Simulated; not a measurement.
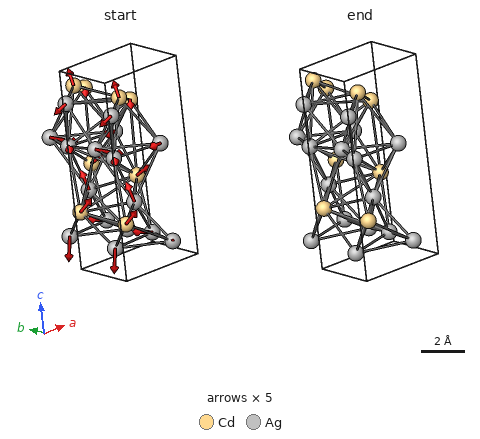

The structure of solid CdAg2 (a generated structure, set up in P1) (coarse preliminary run) before (left) and after (right) a relaxation, at one scale. The red arrows give the displacements (the part carried along by the change of the cell is left out), 5 times their true length.

The picture is a ball-and-stick view of the cell of the calculation, reduced to other axes, repeated 1 × 2 × 1 with one cell outlined, seen slightly off an axis. Lengths and directions refer to the drawn axes.

Level of theory: DFT PBE, scalar-relativistic, plane waves, PAW. Settings: plane-wave cutoff 420 eV; k-point mesh 6 × 6 × 6; occupations gaussian; smearing width 0.2 eV; no spin polarisation; cell and atoms relaxed; force threshold 0.025 eV/Å; at most 60 steps.

Q: What changed between the two?

A: The run was cut off at its time limit before the relaxation converged, so the last structure is only a point on the way. An Ag atom moves most relative to the cell: 0.32 Å roughly along [3 −1 −1]. Largest moves by element: Ag 0.32 Å, Cd 0.21 Å. The volume changes by +0.5 %, with a 5.499 → 5.527 Å (+0.5 %), b 5.595 → 5.564 Å (−0.6 %), c 9.479 → 9.555 Å (+0.8 %), α 73.4° → 73.2°, β 73.3° → 73.6°, γ 60.8° → 60.5°. Some distances before and after: Ag–Ag 2.375 → 2.766 Å, Ag–Cd 3.042 → 3.394 Å, Ag–Ag 2.487 → 2.837 Å, Ag–Ag 2.436 → 2.780 Å. The space group stays P1 (No. 1). After 2 geometry steps the energy has fallen by 150 meV per atom. Largest force component: 3 eV/Å at the start, 0.066 eV/Å at the end. Pressure: 5.24 GPa at the start and 0.15 GPa at the end.

Cost: the PBE cell relaxation behind this (12 atoms in its input) was stopped at its time limit after 9.8 min of wall time on 4 threads of Arm Neoverse V1, with a peak memory of 2.6 GiB. Launch command: `dft run input.yaml --threads 4 --pin off --max-ram 8192MiB --backend cpu --events-out ev --progress --plain --runs-dir out`. The host was shared, so the time is rough. The program was a development build.
